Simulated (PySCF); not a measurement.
# C₄H₆F₂O: core binding energies at several levels of theory, part 2 of 4

PySCF 2.14.0. Atoms count from 0. The steps go on from the part before.

### Step 5. Core-electron binding energies: PBE0, X2C

Job settings and geometry (Å):

```
{"job": {"kind": "xps", "xc": "PBE0"}, "charge": 0, "multiplicity": 1}
C     -0.375780     1.194700    -0.650202
C     -0.421207     0.039186     0.013434
C     -1.667049    -0.764205     0.230969
F     -2.762572    -0.130761    -0.272946
O      0.626692    -0.608869     0.597029
C      1.903999    -0.232603     0.248921
F      2.245578     0.961525     0.805973
H     -1.299522     1.574628    -1.085000
H      0.536174     1.784338    -0.739960
H     -1.558232    -1.752239    -0.252213
H     -1.800579    -0.936852     1.313878
H      2.576132    -1.008525     0.644647
H      1.994955    -0.136314    -0.848977
```

With the program's defaults for keys left out, this is: delta-SCF UKS PBE0, pcX-2 on the ionised atom, pcseg-1 elsewhere, spin-free X2C.

The program printed:

```text
ground state, core basis on atom 0 (C), 159 functions
  cycle   1  E = -430.56396563  |g| = 7.06e-01
  cycle   2  E = -430.48754032  |g| = 9.64e-01
  cycle   3  E = -430.65496561  |g| = 8.79e-02
  cycle   4  E = -430.65610433  |g| = 5.35e-02
  cycle   5  E = -430.65669916  |g| = 1.08e-02
  cycle   6  E = -430.65672147  |g| = 3.79e-03
  cycle   7  E = -430.65672411  |g| = 5.34e-04
  cycle   8  E = -430.65672554  |g| = 2.16e-04
  E(ground) = -430.65666868 Eh
hole in C 1s of atom 0
  cycle   1  E = -419.44187202  |g| = 1.52e+00
  cycle   2  E = -419.00348353  |g| = 1.66e+00
  cycle   3  E = -419.95097180  |g| = 3.80e-01
  cycle   4  E = -419.98363026  |g| = 2.63e-01
  cycle   5  E = -420.00923679  |g| = 4.16e-02
  cycle   6  E = -420.00986172  |g| = 1.33e-02
  cycle   7  E = -420.00995257  |g| = 3.92e-03
  cycle   8  E = -420.00996723  |g| = 2.21e-03
  cycle   9  E = -420.00997359  |g| = 9.46e-04
  cycle  10  E = -420.00997561  |g| = 6.00e-04
  cycle  11  E = -420.00997545  |g| = 1.38e-04
  E(ion) = -420.00996407 Eh   <S^2> = 0.7705   hole on atom = 1.000   binding energy = 289.712 eV
ground state, core basis on atom 1 (C), 159 functions
  cycle   1  E = -430.66068522  |g| = 6.20e-02
  cycle   2  E = -430.66050201  |g| = 3.67e-02
  cycle   3  E = -430.66059123  |g| = 3.09e-02
  cycle   4  E = -430.66081816  |g| = 4.98e-03
  cycle   5  E = -430.66082417  |g| = 4.60e-04
  E(ground) = -430.66063936 Eh
hole in C 1s of atom 1
  cycle   1  E = -419.36582033  |g| = 1.52e+00
  cycle   2  E = -418.55624685  |g| = 1.97e+00
  cycle   3  E = -419.85370417  |g| = 4.13e-01
  cycle   4  E = -419.90170531  |g| = 2.35e-01
  cycle   5  E = -419.92533279  |g| = 6.82e-02
  cycle   6  E = -419.92705897  |g| = 2.04e-02
  cycle   7  E = -419.92728822  |g| = 6.39e-03
  cycle   8  E = -419.92736675  |g| = 4.47e-03
  cycle   9  E = -419.92743810  |g| = 2.70e-03
  cycle  10  E = -419.92747157  |g| = 1.32e-03
  cycle  11  E = -419.92747640  |g| = 4.83e-04
  E(ion) = -419.92738619 Eh   <S^2> = 0.7984   hole on atom = 1.000   binding energy = 292.067 eV
ground state, core basis on atom 2 (C), 159 functions
  cycle   1  E = -430.65903824  |g| = 6.27e-02
  cycle   2  E = -430.65899370  |g| = 3.15e-02
  cycle   3  E = -430.65909808  |g| = 2.15e-02
  cycle   4  E = -430.65918109  |g| = 2.77e-03
  cycle   5  E = -430.65918260  |g| = 4.25e-04
  E(ground) = -430.65911768 Eh
hole in C 1s of atom 2
  cycle   1  E = -419.34905200  |g| = 1.51e+00
  cycle   2  E = -416.73401906  |g| = 2.51e+00
  cycle   3  E = -419.66200165  |g| = 7.54e-01
  cycle   4  E = -419.84989198  |g| = 3.27e-01
  cycle   5  E = -419.88535073  |g| = 9.93e-02
  cycle   6  E = -419.88840325  |g| = 3.38e-02
  cycle   7  E = -419.88881515  |g| = 9.37e-03
  cycle   8  E = -419.88885235  |g| = 4.19e-03
  cycle   9  E = -419.88886209  |g| = 1.88e-03
  cycle  10  E = -419.88886405  |g| = 1.08e-03
  cycle  11  E = -419.88886493  |g| = 3.51e-04
  E(ion) = -419.88881272 Eh   <S^2> = 0.7645   hole on atom = 1.000   binding energy = 293.075 eV
ground state, core basis on atom 3 (F), 159 functions
  cycle   1  E = -430.70616359  |g| = 1.11e-01
  cycle   2  E = -430.70597422  |g| = 5.06e-02
  cycle   3  E = -430.70600639  |g| = 4.81e-02
  cycle   4  E = -430.70634464  |g| = 4.33e-03
  cycle   5  E = -430.70634827  |g| = 7.11e-04
  cycle   6  E = -430.70634799  |g| = 1.51e-04
  E(ground) = -430.70629068 Eh
hole in F 1s of atom 3
  cycle   1  E = -404.38150018  |g| = 2.59e+00
  cycle   2  E = -404.37995794  |g| = 2.05e+00
  cycle   3  E = -405.23117417  |g| = 3.54e-01
  cycle   4  E = -405.25207727  |g| = 2.34e-01
  cycle   5  E = -405.27251740  |g| = 5.45e-02
  cycle   6  E = -405.27355380  |g| = 1.90e-02
  cycle   7  E = -405.27371473  |g| = 5.99e-03
  cycle   8  E = -405.27373385  |g| = 1.78e-03
  cycle   9  E = -405.27373463  |g| = 4.92e-04
  E(ion) = -405.27365083 Eh   <S^2> = 0.7553   hole on atom = 1.000   binding energy = 692.057 eV
ground state, core basis on atom 4 (O), 159 functions
  cycle   1  E = -430.68380332  |g| = 1.03e-01
  cycle   2  E = -430.68318503  |g| = 8.22e-02
  cycle   3  E = -430.68400765  |g| = 4.08e-02
  cycle   4  E = -430.68428306  |g| = 1.10e-02
  cycle   5  E = -430.68431060  |g| = 7.68e-04
  cycle   6  E = -430.68430975  |g| = 1.73e-04
  E(ground) = -430.68444578 Eh
hole in O 1s of atom 4
  cycle   1  E = -410.05285164  |g| = 2.24e+00
  cycle   2  E = -409.53317672  |g| = 2.24e+00
  cycle   3  E = -410.75696474  |g| = 5.30e-01
  cycle   4  E = -410.81025738  |g| = 3.67e-01
  cycle   5  E = -410.87038742  |g| = 4.78e-02
  cycle   6  E = -410.87110802  |g| = 2.04e-02
  cycle   7  E = -410.87126210  |g| = 4.33e-03
  cycle   8  E = -410.87126875  |g| = 1.40e-03
  cycle   9  E = -410.87127010  |g| = 3.17e-04
  E(ion) = -410.87140741 Eh   <S^2> = 0.7583   hole on atom = 1.000   binding energy = 539.140 eV
ground state, core basis on atom 5 (C), 159 functions
  cycle   1  E = -430.65918600  |g| = 8.08e-02
  cycle   2  E = -430.65842738  |g| = 8.66e-02
  cycle   3  E = -430.65966003  |g| = 2.31e-02
  cycle   4  E = -430.65974055  |g| = 1.02e-02
  cycle   5  E = -430.65976481  |g| = 8.96e-04
  cycle   6  E = -430.65976598  |g| = 1.76e-04
  E(ground) = -430.66004256 Eh
hole in C 1s of atom 5
  cycle   1  E = -419.29967162  |g| = 1.50e+00
  cycle   2  E = -416.79733207  |g| = 2.59e+00
  cycle   3  E = -419.63897229  |g| = 6.63e-01
  cycle   4  E = -419.79116658  |g| = 3.47e-01
  cycle   5  E = -419.82913152  |g| = 1.01e-01
  cycle   6  E = -419.83210700  |g| = 3.95e-02
  cycle   7  E = -419.83269504  |g| = 1.31e-02
  cycle   8  E = -419.83276247  |g| = 3.99e-03
  cycle   9  E = -419.83277232  |g| = 1.84e-03
  cycle  10  E = -419.83277486  |g| = 1.02e-03
  cycle  11  E = -419.83277576  |g| = 2.69e-04
  E(ion) = -419.83303259 Eh   <S^2> = 0.7657   hole on atom = 1.000   binding energy = 294.618 eV
ground state, core basis on atom 6 (F), 159 functions
  cycle   1  E = -430.70572736  |g| = 1.10e-01
  cycle   2  E = -430.70559766  |g| = 4.36e-02
  cycle   3  E = -430.70557262  |g| = 4.58e-02
  cycle   4  E = -430.70586330  |g| = 2.97e-03
  cycle   5  E = -430.70586599  |g| = 7.27e-04
  cycle   6  E = -430.70586549  |g| = 1.49e-04
  E(ground) = -430.70602880 Eh
hole in F 1s of atom 6
  cycle   1  E = -404.37430956  |g| = 2.59e+00
  cycle   2  E = -404.21500044  |g| = 2.16e+00
  cycle   3  E = -405.16879726  |g| = 5.14e-01
  cycle   4  E = -405.22551687  |g| = 3.43e-01
  cycle   5  E = -405.26928505  |g| = 7.26e-02
  cycle   6  E = -405.27110704  |g| = 2.88e-02
  cycle   7  E = -405.27149781  |g| = 8.02e-03
  cycle   8  E = -405.27152871  |g| = 1.67e-03
  cycle   9  E = -405.27152967  |g| = 3.94e-04
  E(ion) = -405.27169412 Eh   <S^2> = 0.7558   hole on atom = 1.000   binding energy = 692.103 eV
```

Wall time 70 s (1 thread of Arm Neoverse V1, shared host); peak memory 0.61 GiB.

Binding energies by hole, beside the orbital energy of the ground state; the difference holds orbital relaxation and, for a density functional, its self-interaction error:

```
     hole  stands for                                    environment  ΔSCF (eV)  −ε (eV)   ⟨S²⟩
C1s on C0          C0  β carbon of an enol-ether or enamine type C=C     289.71    278.2  0.770
C1s on C1          C1                   alkene carbon bearing oxygen     292.07    280.4  0.798
C1s on C2          C2                    allylic sp3 CH2 bonded to F     293.07    280.8  0.764
F1s on F3          F3                      fluorine on an sp3 carbon     692.06    674.6  0.755
O1s on O4          O4                                   ether oxygen     539.14    524.6  0.758
C1s on C5          C5                      sp3 CH2 bonded to F and O     294.62    282.2  0.766
F1s on F6          F6                      fluorine on an sp3 carbon     692.10    674.7  0.756
```

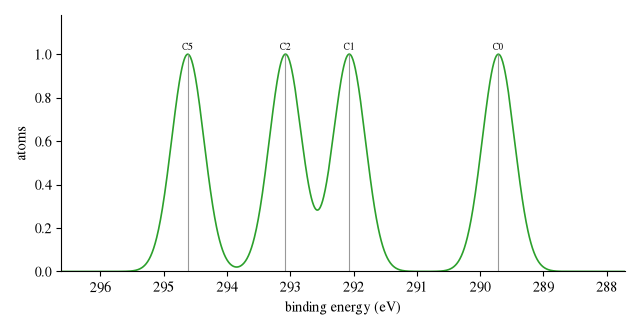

The C1s photoelectron lines, weighted by the number of atoms. Lines are broadened to a width of 0.60 eV (Gaussian).

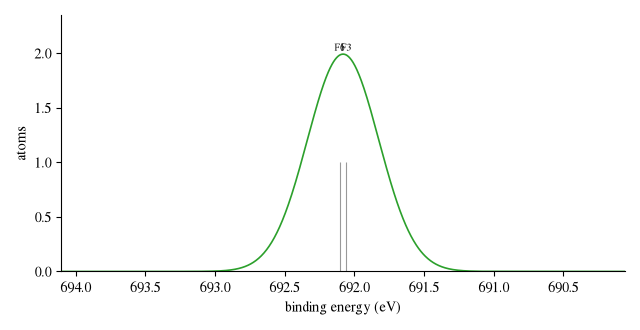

The F1s photoelectron lines, weighted by the number of atoms. Lines are broadened to a width of 0.60 eV (Gaussian).

### Step 6. Core holes by ΔSCF: PBE, X2C

Settings changed since step 5:

```diff
@@ -1,2 +1,2 @@
-{"job": {"kind": "xps", "xc": "PBE0"}, "charge": 0, "multiplicity": 1}
+{"job": {"kind": "xps", "xc": "PBE"}, "charge": 0, "multiplicity": 1}
 C     -0.375780     1.194700    -0.650202
```

Level: delta-SCF UKS PBE, pcX-2 on the ionised atom, pcseg-1 elsewhere, spin-free X2C.

The program printed:

```text
ground state, core basis on atom 0 (C), 159 functions
  cycle   1  E = -430.54213487  |g| = 7.47e-01
  cycle   2  E = -430.31933746  |g| = 1.30e+00
  cycle   3  E = -430.64053389  |g| = 1.76e-01
  cycle   4  E = -430.64633812  |g| = 1.00e-01
  cycle   5  E = -430.64851902  |g| = 2.88e-02
  cycle   6  E = -430.64869660  |g| = 6.28e-03
  cycle   7  E = -430.64870384  |g| = 2.43e-03
  cycle   8  E = -430.64870442  |g| = 4.88e-04
  E(ground) = -430.64868347 Eh
hole in C 1s of atom 0
  cycle   1  E = -419.44932106  |g| = 1.53e+00
  cycle   2  E = -418.36318649  |g| = 2.10e+00
  cycle   3  E = -419.88435922  |g| = 5.73e-01
  cycle   4  E = -419.91012828  |g| = 5.29e-01
  cycle   5  E = -420.01439338  |g| = 9.24e-02
  cycle   6  E = -420.01744480  |g| = 3.65e-02
  cycle   7  E = -420.01793743  |g| = 9.23e-03
  cycle   8  E = -420.01796640  |g| = 3.41e-03
  cycle   9  E = -420.01797085  |g| = 7.26e-04
  cycle  10  E = -420.01797048  |g| = 4.63e-04
  E(ion) = -420.01800067 Eh   <S^2> = 0.7648   hole on atom = 1.000   binding energy = 289.276 eV
ground state, core basis on atom 1 (C), 159 functions
  cycle   1  E = -430.65188890  |g| = 7.69e-02
  cycle   2  E = -430.65108127  |g| = 6.34e-02
  cycle   3  E = -430.65104436  |g| = 6.33e-02
  cycle   4  E = -430.65202778  |g| = 1.69e-02
  cycle   5  E = -430.65208560  |g| = 1.76e-03
  cycle   6  E = -430.65208774  |g| = 4.54e-04
  E(ground) = -430.65188021 Eh
hole in C 1s of atom 1
  cycle   1  E = -419.37606064  |g| = 1.53e+00
  cycle   2  E = -417.31148389  |g| = 2.66e+00
  cycle   3  E = -419.76200586  |g| = 6.42e-01
  cycle   4  E = -419.76771482  |g| = 6.22e-01
  cycle   5  E = -419.92921430  |g| = 1.43e-01
  cycle   6  E = -419.93666727  |g| = 5.15e-02
  cycle   7  E = -419.93762769  |g| = 1.69e-02
  cycle   8  E = -419.93772838  |g| = 5.74e-03
  cycle   9  E = -419.93774611  |g| = 1.51e-03
  cycle  10  E = -419.93774893  |g| = 1.23e-03
  cycle  11  E = -419.93774979  |g| = 4.47e-04
  E(ion) = -419.93766470 Eh   <S^2> = 0.7749   hole on atom = 1.000   binding energy = 291.549 eV
ground state, core basis on atom 2 (C), 159 functions
  cycle   1  E = -430.65069137  |g| = 7.80e-02
  cycle   2  E = -430.65031834  |g| = 5.66e-02
  cycle   3  E = -430.65058052  |g| = 4.25e-02
  cycle   4  E = -430.65087753  |g| = 6.17e-03
  cycle   5  E = -430.65088316  |g| = 1.27e-03
  cycle   6  E = -430.65088597  |g| = 5.58e-04
  cycle   7  E = -430.65088534  |g| = 4.74e-05
  E(ground) = -430.65083839 Eh
hole in C 1s of atom 2
  cycle   1  E = -419.35747439  |g| = 1.52e+00
  cycle   2  E = -415.28303308  |g| = 2.98e+00
  cycle   3  E = -419.46024329  |g| = 1.05e+00
  cycle   4  E = -419.81762559  |g| = 4.68e-01
  cycle   5  E = -419.88445780  |g| = 1.95e-01
  cycle   6  E = -419.89285301  |g| = 1.18e-01
  cycle   7  E = -419.89830101  |g| = 4.71e-02
  cycle   8  E = -419.89925614  |g| = 8.97e-03
  cycle   9  E = -419.89928405  |g| = 3.69e-03
  cycle  10  E = -419.89928964  |g| = 7.24e-04
  cycle  11  E = -419.89929142  |g| = 4.00e-04
  E(ion) = -419.89925770 Eh   <S^2> = 0.7615   hole on atom = 1.000   binding energy = 292.565 eV
ground state, core basis on atom 3 (F), 159 functions
  cycle   1  E = -430.69766784  |g| = 1.39e-01
  cycle   2  E = -430.69684226  |g| = 8.55e-02
  cycle   3  E = -430.69654674  |g| = 9.41e-02
  cycle   4  E = -430.69786679  |g| = 1.74e-02
  cycle   5  E = -430.69794137  |g| = 1.14e-03
  cycle   6  E = -430.69794112  |g| = 5.30e-04
  cycle   7  E = -430.69794071  |g| = 1.24e-04
  E(ground) = -430.69790814 Eh
hole in F 1s of atom 3
  cycle   1  E = -404.37948700  |g| = 2.61e+00
  cycle   2  E = -402.62317692  |g| = 2.78e+00
  cycle   3  E = -404.57519457  |g| = 1.18e+00
  cycle   4  E = -405.20890580  |g| = 4.29e-01
  cycle   5  E = -405.24059884  |g| = 2.63e-01
  cycle   6  E = -405.26760253  |g| = 1.18e-01
  cycle   7  E = -405.27327700  |g| = 5.35e-02
  cycle   8  E = -405.27446923  |g| = 4.67e-03
  cycle   9  E = -405.27447340  |g| = 3.46e-03
  cycle  10  E = -405.27447821  |g| = 5.34e-04
  cycle  11  E = -405.27447779  |g| = 2.14e-04
  E(ion) = -405.27441052 Eh   <S^2> = 0.7542   hole on atom = 1.000   binding energy = 691.809 eV
ground state, core basis on atom 4 (O), 159 functions
  cycle   1  E = -430.67481723  |g| = 1.19e-01
  cycle   2  E = -430.67334616  |g| = 1.01e-01
  cycle   3  E = -430.67350764  |g| = 9.18e-02
  cycle   4  E = -430.67504198  |g| = 2.50e-02
  cycle   5  E = -430.67519475  |g| = 1.87e-03
  cycle   6  E = -430.67519548  |g| = 7.23e-04
  cycle   7  E = -430.67519596  |g| = 1.66e-04
  E(ground) = -430.67543091 Eh
hole in O 1s of atom 4
  cycle   1  E = -410.05436842  |g| = 2.26e+00
  cycle   2  E = -408.47442250  |g| = 2.87e+00
  cycle   3  E = -410.47500451  |g| = 9.32e-01
  cycle   4  E = -410.64046790  |g| = 7.04e-01
  cycle   5  E = -410.86686448  |g| = 1.41e-01
  cycle   6  E = -410.87162098  |g| = 8.83e-02
  cycle   7  E = -410.87478585  |g| = 1.51e-02
  cycle   8  E = -410.87486357  |g| = 4.88e-03
  cycle   9  E = -410.87487569  |g| = 8.04e-04
  cycle  10  E = -410.87487613  |g| = 4.61e-04
  E(ion) = -410.87510012 Eh   <S^2> = 0.7567   hole on atom = 1.000   binding energy = 538.794 eV
ground state, core basis on atom 5 (C), 159 functions
  cycle   1  E = -430.65080808  |g| = 9.36e-02
  cycle   2  E = -430.64869686  |g| = 1.23e-01
  cycle   3  E = -430.65103294  |g| = 4.49e-02
  cycle   4  E = -430.65124261  |g| = 2.91e-02
  cycle   5  E = -430.65145849  |g| = 2.81e-03
  cycle   6  E = -430.65145977  |g| = 6.13e-04
  cycle   7  E = -430.65146115  |g| = 2.11e-04
  E(ground) = -430.65185960 Eh
hole in C 1s of atom 5
  cycle   1  E = -419.31065670  |g| = 1.51e+00
  cycle   2  E = -411.51036177  |g| = 4.00e+00
  cycle   3  E = -419.34849201  |g| = 1.15e+00
  cycle   4  E = -419.72938047  |g| = 5.80e-01
  cycle   5  E = -419.81208324  |g| = 2.84e-01
  cycle   6  E = -419.83955230  |g| = 1.26e-01
  cycle   7  E = -419.84701892  |g| = 3.63e-02
  cycle   8  E = -419.84753218  |g| = 1.15e-02
  cycle   9  E = -419.84756378  |g| = 6.04e-03
  cycle  10  E = -419.84757942  |g| = 1.33e-03
  cycle  11  E = -419.84757934  |g| = 6.39e-04
  cycle  12  E = -419.84758063  |g| = 1.53e-04
  E(ion) = -419.84794688 Eh   <S^2> = 0.7631   hole on atom = 1.000   binding energy = 293.989 eV
ground state, core basis on atom 6 (F), 159 functions
  cycle   1  E = -430.69723288  |g| = 1.38e-01
  cycle   2  E = -430.69668617  |g| = 7.18e-02
  cycle   3  E = -430.69626806  |g| = 8.98e-02
  cycle   4  E = -430.69741149  |g| = 8.89e-03
  cycle   5  E = -430.69742749  |g| = 1.66e-03
  cycle   6  E = -430.69742799  |g| = 7.93e-04
  cycle   7  E = -430.69742890  |g| = 1.14e-04
  E(ground) = -430.69767639 Eh
hole in F 1s of atom 6
  cycle   1  E = -404.37263205  |g| = 2.61e+00
  cycle   2  E = -402.82126064  |g| = 2.75e+00
  cycle   3  E = -404.70570286  |g| = 1.04e+00
  cycle   4  E = -405.19490434  |g| = 4.25e-01
  cycle   5  E = -405.22548087  |g| = 3.16e-01
  cycle   6  E = -405.26941665  |g| = 1.05e-01
  cycle   7  E = -405.27421080  |g| = 1.42e-02
  cycle   8  E = -405.27429329  |g| = 5.25e-03
  cycle   9  E = -405.27430204  |g| = 1.80e-03
  cycle  10  E = -405.27430327  |g| = 3.45e-04
  E(ion) = -405.27455228 Eh   <S^2> = 0.7548   hole on atom = 1.000   binding energy = 691.798 eV
```

Run time: 36 s. Hardware: 1 thread of Arm Neoverse V1, shared host; peak memory 0.61 GiB.

The holes in one table. −ε is the ground-state orbital energy:

```
     hole  stands for                                    environment  ΔSCF (eV)  −ε (eV)   ⟨S²⟩
C1s on C0          C0  β carbon of an enol-ether or enamine type C=C     289.28    268.9  0.765
C1s on C1          C1                   alkene carbon bearing oxygen     291.55    271.0  0.775
C1s on C2          C2                    allylic sp3 CH2 bonded to F     292.57    271.4  0.761
F1s on F3          F3                      fluorine on an sp3 carbon     691.81    660.5  0.754
O1s on O4          O4                                   ether oxygen     538.79    512.1  0.757
C1s on C5          C5                      sp3 CH2 bonded to F and O     293.99    272.7  0.763
F1s on F6          F6                      fluorine on an sp3 carbon     691.80    660.7  0.755
```

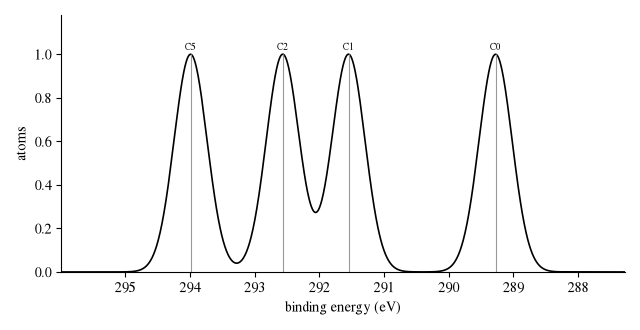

The C1s photoelectron lines, weighted by the number of atoms. Lines are broadened to a width of 0.60 eV (Gaussian).

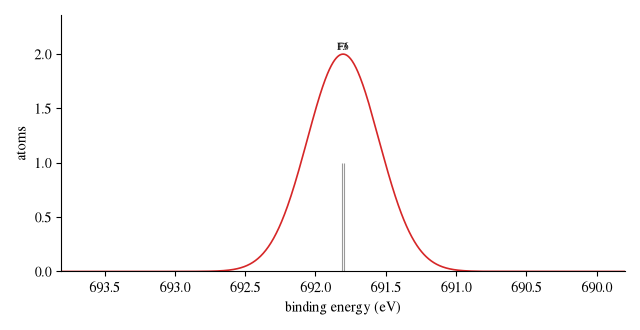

The F1s photoelectron lines, weighted by the number of atoms. Lines are broadened to a width of 0.60 eV (Gaussian).

[end of part 2 of 4]
